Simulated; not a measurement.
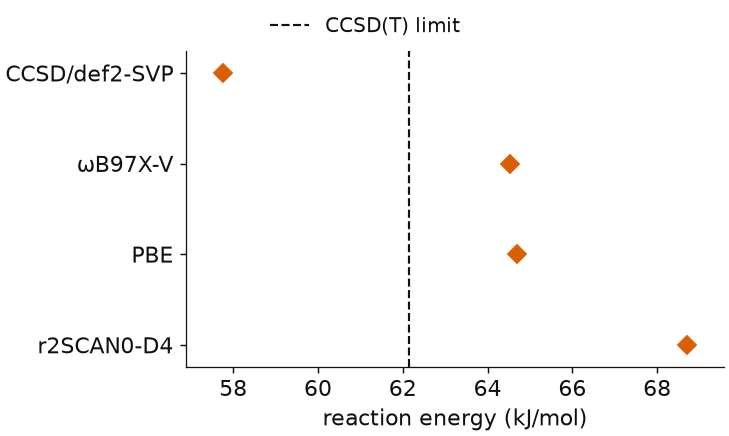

Electronic reaction energy of GeSiH₅SCl (Cl[SiH2][S][GeH3]) + CH₆SSi (CS[SiH3]) → CH₈GeSSi ([SiH3]S[CH2][GeH3]) + SiH₃SCl (S[SiH2]Cl) (SMILES in brackets) at several levels (functionals in def2-TZVPP unless a basis is named), isolated molecules at PBE0-D4 triple-zeta geometries, minima by their frequencies, no zero-point or thermal terms. The line is frozen-core CCSD(T) at the basis limit (MP2 extrapolated from triple and quadruple zeta, plus CCSD(T) less MP2 in a smaller set). No dispersion term is added to PBE. The distance of CCSD/def2-SVP to the limit includes basis error.

Question: What range do the values span, the line included?

Answer: From 57.8 kJ/mol (CCSD/def2-SVP) to 68.7 kJ/mol (r2SCAN0-D4).

Question: Which level comes closest to the line (CCSD(T) limit), and which misses most?

Answer: Closest ωB97X-V (64.5 kJ/mol), against 62.2 kJ/mol; farthest r2SCAN0-D4 (68.7 kJ/mol).

Known limits of this run: no scalar relativity up to krypton; outer-core shells are correlated without core-valence functions, which makes the correlated values less sure; one conformer of each flexible molecule.
